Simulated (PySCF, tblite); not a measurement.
**C₃H₈BFGe: geometry, infrared bands and NMR shifts**

Wanted: the infrared bands and NMR shifts of C₃H₈BFGe (`C=CC[B](F)[GeH3]`), by calculation.

The runs use tblite 0.8.0 and PySCF 2.14.0, with density-fitted response routines of our own; the level of theory stands in each step. All values are computed, except where a source is named. Atoms count from 0, in the outputs and in this text.

**1. The starting structure**

14 atoms, charge 0, multiplicity 1; geometry from: force field or distance geometry start.

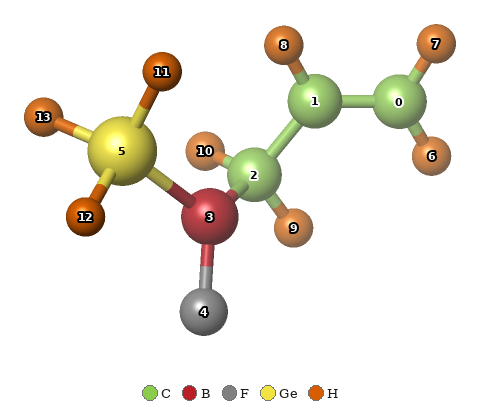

As it starts; carbon green, boron red, fluorine grey, germanium yellow, hydrogen orange, atoms numbered.

**2. Optimising the geometry with GFN2-xTB**

The job: settings as JSON, then the geometry in Å.

```
{"job": {"kind": "relax", "xc": "GFN2-xTB", "basis": "xTB"}, "charge": 0, "multiplicity": 1}
C     -2.537600    -0.567200     0.479700
C     -1.270000    -0.590500     0.113500
C     -0.503400     0.616500    -0.307300
B      0.733500     0.932700     0.609700
F      0.959900     2.323900     0.969300
Ge     2.348000    -0.275400     0.697100
H     -3.136800     0.351000     0.478700
H     -2.969900    -1.523800     0.781700
H     -0.678500    -1.533300     0.129300
H     -1.184500     1.501000    -0.236500
H     -0.207300     0.494300    -1.374600
H      2.050200    -1.667900     1.316700
H      3.409600     0.444700     1.576200
H      2.986100    -0.506500    -0.695800
```

Command:

```console
> OMP_NUM_THREADS=1 python probes_run.py task.json out
```

This one command runs all jobs of the session in turn.

Log:

```text
step      E/eV     max force
  0    -499.72817    3.138
  1    -500.00179    1.799
  2    -500.08254    3.085
  3    -500.16996    0.836
  4    -500.21103    0.388
  5    -500.24005    0.423
  6    -500.24568    0.313
  7    -500.25348    0.324
  8    -500.26080    0.274
  9    -500.26489    0.204
 10    -500.26869    0.134
 11    -500.27137    0.150
 12    -500.27344    0.136
 13    -500.27460    0.092
 14    -500.27531    0.076
 15    -500.27588    0.082
 16    -500.27652    0.098
 17    -500.27720    0.078
 18    -500.27778    0.058
 19    -500.27827    0.060
 20    -500.27877    0.066
 21    -500.27938    0.079
 22    -500.28005    0.067
 23    -500.28061    0.066
 24    -500.28106    0.056
 25    -500.28153    0.049
 26    -500.28209    0.068
 27    -500.28267    0.065
 28    -500.28316    0.052
 29    -500.28355    0.054
 30    -500.28393    0.059
 31    -500.28438    0.061
 32    -500.28489    0.068
 33    -500.28536    0.076
 34    -500.28571    0.060
 35    -500.28596    0.034
 36    -500.28618    0.044
 37    -500.28641    0.055
 38    -500.28665    0.043
 39    -500.28682    0.034
 40    -500.28695    0.033
 41    -500.28708    0.056
 42    -500.28731    0.081
 43    -500.28765    0.091
 44    -500.28806    0.066
 45    -500.28842    0.059
 46    -500.28872    0.053
 47    -500.28903    0.063
 48    -500.28938    0.068
 49    -500.28970    0.045
 50    -500.28993    0.048
 51    -500.29012    0.040
 52    -500.29032    0.041
 53    -500.29051    0.036
 54    -500.29069    0.040
 55    -500.29087    0.037
 56    -500.29108    0.043
 57    -500.29135    0.051
 58    -500.29162    0.039
 59    -500.29182    0.032
 60    -500.29199    0.034
 61    -500.29218    0.042
 62    -500.29244    0.052
 63    -500.29274    0.046
 64    -500.29300    0.034
 65    -500.29319    0.032
 66    -500.29334    0.034
 67    -500.29353    0.038
 68    -500.29380    0.044
 69    -500.29415    0.053
 70    -500.29452    0.060
 71    -500.29494    0.061
 72    -500.29543    0.080
 73    -500.29589    0.075
 74    -500.29646    0.074
 75    -500.29714    0.072
 76    -500.29759    0.052
 77    -500.29807    0.044
 78    -500.29856    0.064
 79    -500.29904    0.055
 80    -500.29951    0.089
 81    -500.29879    0.124
 82    -500.30010    0.080
 83    -500.30036    0.046
 84    -500.30081    0.034
 85    -500.30106    0.035
 86    -500.30118    0.038
 87    -500.30131    0.037
 88    -500.30143    0.031
 89    -500.30162    0.037
 90    -500.30183    0.052
 91    -500.30204    0.053
 92    -500.30224    0.039
 93    -500.30243    0.036
 94    -500.30263    0.038
 95    -500.30285    0.050
 96    -500.30307    0.049
 97    -500.30331    0.043
 98    -500.30364    0.052
 99    -500.30414    0.085
100    -500.30479    0.092
101    -500.30541    0.065
102    -500.30577    0.039
103    -500.30598    0.046
104    -500.30628    0.065
105    -500.30694    0.116
106    -500.30802    0.157
107    -500.30915    0.179
108    -500.31103    0.085
109    -500.31220    0.061
110    -500.31255    0.079
111    -500.31292    0.075
112    -500.31389    0.073
113    -500.31431    0.079
114    -500.31483    0.054
115    -500.31501    0.072
116    -500.31516    0.027
117    -500.31522    0.015
118    -500.31526    0.012
119    -500.31528    0.012
120    -500.31529    0.010
121    -500.31530    0.009
```

Along the way: (not every step is listed)

| step | energy from step 0 (eV) | largest force (eV/Å) |
| --- | --- | --- |
| 0 | 0.0000 | 3.1384 |
| 1 | -0.2736 | 1.7994 |
| 2 | -0.3544 | 3.0845 |
| 3 | -0.4418 | 0.8360 |
| 4 | -0.4829 | 0.3880 |
| 5 | -0.5119 | 0.4234 |
| 6 | -0.5175 | 0.3126 |
| 7 | -0.5253 | 0.3236 |
| 8 | -0.5326 | 0.2743 |
| 18 | -0.5496 | 0.0577 |
| 28 | -0.5550 | 0.0521 |
| 38 | -0.5585 | 0.0431 |
| 48 | -0.5612 | 0.0682 |
| 58 | -0.5635 | 0.0385 |
| 68 | -0.5656 | 0.0437 |
| 78 | -0.5704 | 0.0639 |
| 88 | -0.5733 | 0.0306 |
| 98 | -0.5755 | 0.0524 |
| 108 | -0.5829 | 0.0852 |
| 116 | -0.5870 | 0.0271 |
| 117 | -0.5871 | 0.0154 |
| 118 | -0.5871 | 0.0116 |
| 119 | -0.5871 | 0.0120 |
| 120 | -0.5871 | 0.0099 |
| 121 | -0.5871 | 0.0092 |

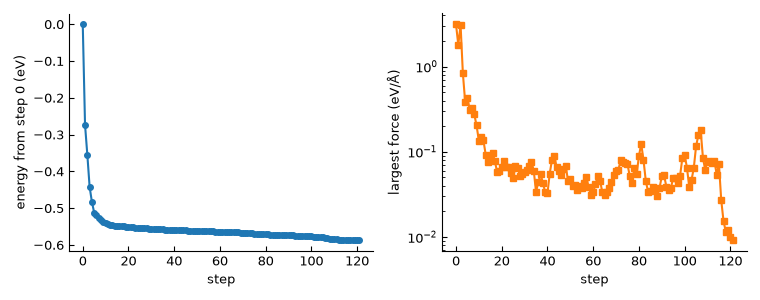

Energy and force, step by step.

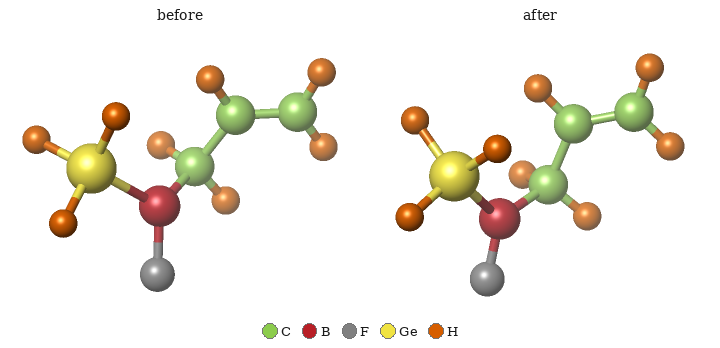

The geometry before (left) and after (right).

Close pairs (by a distance rule), those that changed most:

| bond | before (Å) | after (Å) | change (Å) |
| --- | --- | --- | --- |
| B3–F4 | 1.455 | 1.320 | -0.135 |
| Ge5–H12 | 1.555 | 1.494 | -0.061 |
| Ge5–H11 | 1.553 | 1.493 | -0.060 |
| Ge5–H13 | 1.549 | 1.496 | -0.053 |
| C1–H8 | 1.113 | 1.085 | -0.028 |
| C2–H9 | 1.119 | 1.093 | -0.025 |
| C0–H6 | 1.096 | 1.078 | -0.018 |
| C2–H10 | 1.114 | 1.098 | -0.016 |

The next job starts from the end point, and lists it.

**3. Infrared spectrum with GFN2-xTB**

The job: settings as JSON, then the geometry in Å.

```
{"job": {"kind": "ir", "xc": "GFN2-xTB", "basis": "xTB"}, "charge": 0, "multiplicity": 1}
C     -2.221766    -0.819457     0.515790
C     -1.104499    -0.508913    -0.113690
C     -0.602132     0.884693    -0.322421
B      0.819349     1.150840     0.313764
F      1.188679     2.408619     0.468542
Ge     2.118146    -0.300805     0.873831
H     -2.877364    -0.062428     0.914884
H     -2.533460    -1.840175     0.654545
H     -0.464376    -1.291051    -0.508271
H     -1.339537     1.610687     0.030119
H     -0.502052     1.060150    -1.401635
H      1.582497    -1.239641     1.904213
H      3.416751     0.171999     1.440389
H      2.519085    -1.224991    -0.232177
```

Log:

```text
mode    cm-1     km/mol
  1      26.6      0.85
  2      63.4      1.02
  3      79.5      0.03
  4     120.8      0.12
  5     235.4     13.07
  6     255.4     17.21
  7     315.4      6.30
  8     379.3      8.63
  9     448.2     41.26
 10     466.7     41.33
 11     491.9      7.48
 12     627.9      2.48
 13     738.8     13.06
 14     819.9    457.17
 15     891.4     19.14
 16     897.1    114.24
 17     901.5     79.20
 18     933.4     10.51
 19    1010.7     13.58
 20    1023.3     92.73
 21    1044.9      1.59
 22    1157.0     10.39
 23    1195.4     86.42
 24    1261.5    160.33
 25    1294.2     54.63
 26    1410.2     10.94
 27    1434.8     17.77
 28    1718.5     20.41
 29    2008.9    211.51
 30    2075.1    478.38
 31    2088.9    494.86
 32    2902.8     18.47
 33    2971.4     18.67
 34    3017.6     55.37
 35    3097.7     23.98
 36    3128.4     39.78
```

The strongest bands and the atoms that carry them (share of the mass-weighted mode):

| cm⁻¹ | km/mol | atoms |
| --- | --- | --- |
| 820 | 457.2 | H11 33 %, H12 33 %, H13 31 % |
| 897 | 114.2 | H12 48 %, H13 25 %, H11 22 % |
| 1023 | 92.7 | B3 51 %, C2 23 % |
| 1195 | 86.4 | B3 30 %, H9 29 %, F4 16 % |
| 1262 | 160.3 | B3 33 %, H8 19 %, H9 12 %, F4 11 % |
| 2009 | 211.5 | H13 47 %, H12 28 %, H11 25 % |
| 2075 | 478.4 | H13 52 %, H11 28 %, H12 19 % |
| 2089 | 494.9 | H12 52 %, H11 46 % |

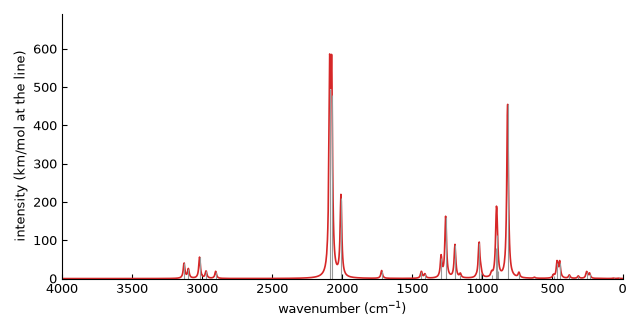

The infrared spectrum from these modes, unscaled. Lines are broadened to a width of 14 cm⁻¹ (Lorentzian).

**4. Shielding tensors: PBE0/pcSseg-1**

Same as in step 3 but for these lines:

```diff
@@ -1,2 +1,2 @@
-{"job": {"kind": "ir", "xc": "GFN2-xTB", "basis": "xTB"}, "charge": 0, "multiplicity": 1}
+{"job": {"kind": "nmr", "xc": "PBE0", "basis": "pcSseg-1"}, "charge": 0, "multiplicity": 1}
 C     -2.221766    -0.819457     0.515790
```

Method: GIAO PBE0/pcSseg-1 NMR shielding, non-relativistic, gas phase.

Log:

```text
coarse grid: 53216 points
cycle   1  E = -2319.9728525579  dE = -1.293e-01  |g| = 9.573e-01  |ddm| = 3.396e+00
cycle   2  E = -2319.9258596000  dE =  4.699e-02  |g| = 1.062e+00  |ddm| = 1.075e+00
cycle   3  E = -2320.0537046022  dE = -1.278e-01  |g| = 1.677e-01  |ddm| = 7.212e-01
cycle   4  E = -2320.0575630953  dE = -3.858e-03  |g| = 5.780e-02  |ddm| = 1.355e-01
cycle   5  E = -2320.0580532308  dE = -4.901e-04  |g| = 9.309e-03  |ddm| = 4.436e-02
cycle   6  E = -2320.0580698045  dE = -1.657e-05  |g| = 4.282e-03  |ddm| = 9.954e-03
cycle   7  E = -2320.0580743145  dE = -4.510e-06  |g| = 6.897e-04  |ddm| = 3.842e-03
final grid: 112456 points
cycle   8  E = -2320.0580841022  dE =  1.376e-08  |g| = 9.429e-04  |ddm| = 1.920e-03
cycle   9  E = -2320.0580838671  dE =  2.351e-07  |g| = 1.416e-03  |ddm| = 1.872e-03
cycle  10  E = -2320.0580842718  dE = -4.047e-07  |g| = 1.563e-04  |ddm| = 1.067e-03
cycle  11  E = -2320.0580842768  dE = -4.999e-09  |g| = 2.287e-05  |ddm| = 1.243e-04
cycle  12  E = -2320.0580842769  dE = -1.119e-10  |g| = 5.277e-06  |ddm| = 2.592e-05
converged SCF energy = -2320.0580842769

GIAO shielding tensors (ppm)
atom      isotropic    diamagn.    paramagn.     s11        s22        s33       span
  0 C       64.126     253.439    -189.313    -48.453     83.926    156.904    205.357
  1 C       44.533     258.041    -213.508    -77.394     49.623    161.371    238.765
  2 C      144.961     255.346    -110.384    131.418    144.187    159.279     27.861
  3 B       26.057     188.154    -162.097    -61.874     60.113     79.931    141.805
  4 F      119.508     464.674    -345.167   -113.195     -0.079    471.797    584.991
  5 Ge    1729.565    2758.280   -1028.716   1676.648   1726.327   1785.719    109.071
  6 H       26.342      31.004      -4.662     23.106     25.659     30.260      7.154
  7 H       26.350      29.975      -3.625     23.160     25.403     30.486      7.326
  8 H       25.254      33.607      -8.353     22.379     24.374     29.010      6.631
  9 H       29.542      31.843      -2.301     25.907     29.986     32.732      6.825
 10 H       29.715      30.713      -0.998     26.314     28.399     34.433      8.119
 11 H       28.581      30.098      -1.517     21.655     24.400     39.689     18.034
 12 H       29.035      29.409      -0.374     22.341     23.243     41.522     19.182
 13 H       28.594      30.107      -1.512     22.057     23.863     39.863     17.805
```

Run time: 51 s. Hardware: 1 thread of Arm Neoverse N1, shared host; peak memory 0.82 GiB.

The references, computed at this level on geometries of the same kind, shield at (ppm): 1H TMS 31.72, 13C TMS 186.9, 19F CFCl3 170.9, 11B BF3·OEt2 100.1, 73Ge GeMe4 1331. Their shielding less the atom's gives the shift. The references are single molecules in the gas phase, so shifts against H2O, NH3, PH3, H3PO4 or CFCl3 are not on the usual liquid scales and can be off by tens of ppm. Atoms listed in one row are averaged.

| atoms | environment | σ (ppm) | δ (ppm) |
| --- | --- | --- | --- |
| C1 | alkene CH | 44.5 | 142.4 |
| C0 | terminal =CH2 carbon | 64.1 | 122.8 |
| C2 | allylic sp3 CH2 bonded to B | 145.0 | 42.0 |
| H8 | hydrogen on an alkene CH | 25.25 | 6.46 |
| H6 | hydrogen on a terminal =CH2 carbon | 26.34 | 5.38 |
| H7 | hydrogen on a terminal =CH2 carbon | 26.35 | 5.37 |
| H11, H12, H13 | hydrogen on a germanium bonded to B | 28.74 | 2.98 |
| H9, H10 | hydrogen on an allylic sp3 CH2 bonded to B | 29.63 | 2.09 |
| B3 | boron bonded to C, F, Ge | 26.1 | 74.0 |
| F4 | fluorine bonded to B | 119.5 | 51.4 |
| Ge5 | germanium bonded to B, 3 H | 1730 | -399 |

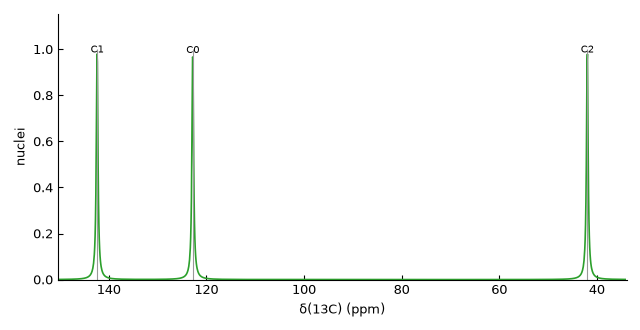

13C lines at the computed shifts, without couplings. Lines are broadened to a width of 0.40 ppm (Lorentzian).

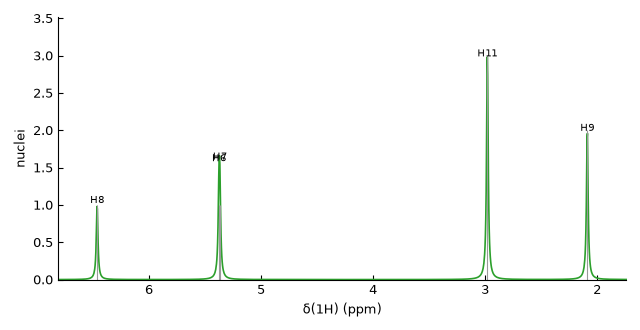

1H lines at the computed shifts, without couplings. Lines are broadened to a width of 0.02 ppm (Lorentzian).

The run also stored atomic charges by several schemes (e):

| atoms | Mulliken | IAO | Hirshfeld | ESP fit |
| --- | --- | --- | --- | --- |
| C0 | -0.15 | -0.33 | -0.11 | -0.57 |
| C1 | -0.27 | -0.12 | -0.04 | 0.05 |
| C2 | -0.40 | -0.44 | -0.15 | -0.42 |
| B3 | 0.55 | 0.35 | 0.20 | 0.55 |
| F4 | -0.26 | -0.29 | -0.12 | -0.28 |
| Ge5 | -0.15 | 0.27 | 0.20 | 0.01 |

Mulliken charges:

C0 -0.15; C1 -0.27; C2 -0.40; B3 0.55; F4 -0.26; Ge5 -0.15; H6 0.11; H7 0.12; H8 0.13; H9 0.14; H10 0.17; H11 0.01; H12 0.00; H13 0.00

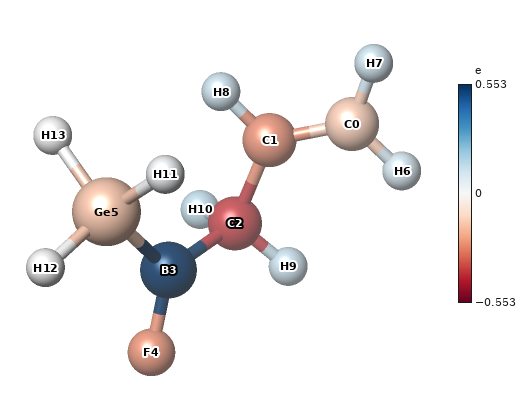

Mulliken charges, as colours on the atoms.

Mayer bond orders: C0–C1 2.00, C1–C2 1.03, C2–B3 0.96, B3–F4 1.16, B3–Ge5 0.91.

Orbitals, density, ELF and potential are computed afterwards from the orbital file.

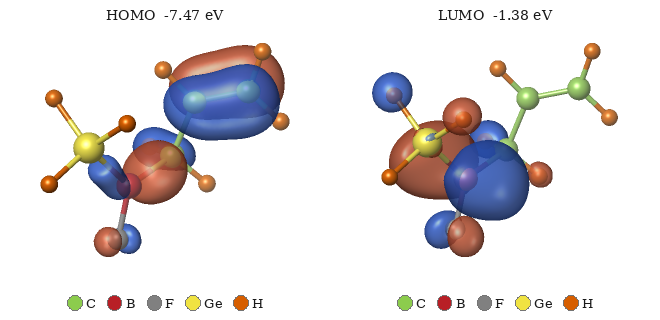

PBE0/pcSseg-1 orbitals near the gap, drawn at the value that encloses 70 % of each; the two colours are the two signs.

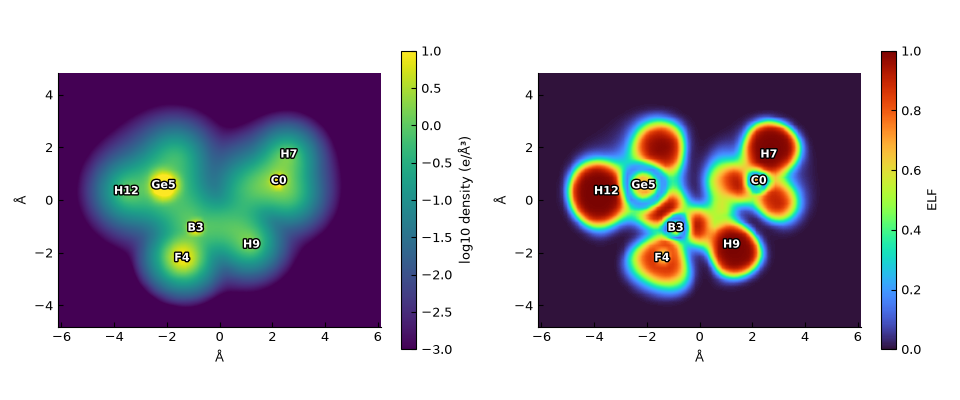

Density (left) and ELF (right) in a plane through or near 7 of the atoms.

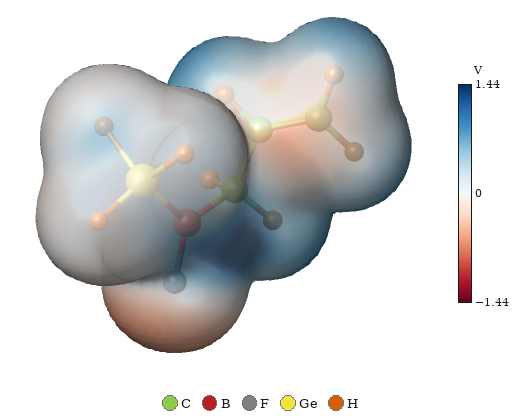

The potential that a unit positive charge feels on the 0.002 e/bohr³ surface, from -0.61 V near F4 to 1.44 V near B3.

**5. Results**

| quantity | value |
| --- | --- |
| strongest single infrared mode (GFN2-xTB) | 2089 cm⁻¹, 495 km/mol |
| zero-point energy (GFN2-xTB) | 60.8 kcal/mol |
| 13C shifts against TMS (PBE0/pcSseg-1) | 142.4, 122.8, 42.0 ppm |
| 1H shifts against TMS (PBE0/pcSseg-1, means over atoms taken as alike) | 6.46, 5.38, 5.37, 2.98, 2.09 ppm |
| 11B shifts against BF3·OEt2 (PBE0/pcSseg-1) | 74.0 ppm |
| 19F shifts against CFCl3 (PBE0/pcSseg-1) | 51.4 ppm |
| 73Ge shifts against GeMe4 (PBE0/pcSseg-1) | -399 ppm |
| surface potential, least and greatest | -0.61 V and 1.44 V |

In words: The optimisation took 121 steps and gained 0.587 eV; among the close pairs (by a distance rule), B3–F4 changed most, from 1.455 to 1.320 Å. No mode is imaginary among the 36: a minimum at this level. The strongest single mode, at 2089 cm⁻¹, moves mainly H12 and H11. GFN2-xTB is a fitted tight-binding method: band positions and strengths are rough. Its intensities can rank the bands wrongly. C1 (alkene CH) lies farthest downfield among carbon, at 142.4 ppm; as expected for a trigonal carbon in a double bond. H8 (hydrogen on an alkene CH) lies farthest downfield among hydrogen, at 6.46 ppm; attached to an sp2 carbon and in the plane of the double bond. At PBE0/pcSseg-1: The widest tensor belongs to F4: span 585 ppm, with a paramagnetic part of -345 ppm. At PBE0/pcSseg-1, counted by nearest atom on the grid, the HOMO lies on C0 33 %; C1 26 %, the LUMO on B3 56 %; F4 12 %. Spin-orbit coupling is left out, which matters for shieldings and couplings at and beside the heavy atoms.
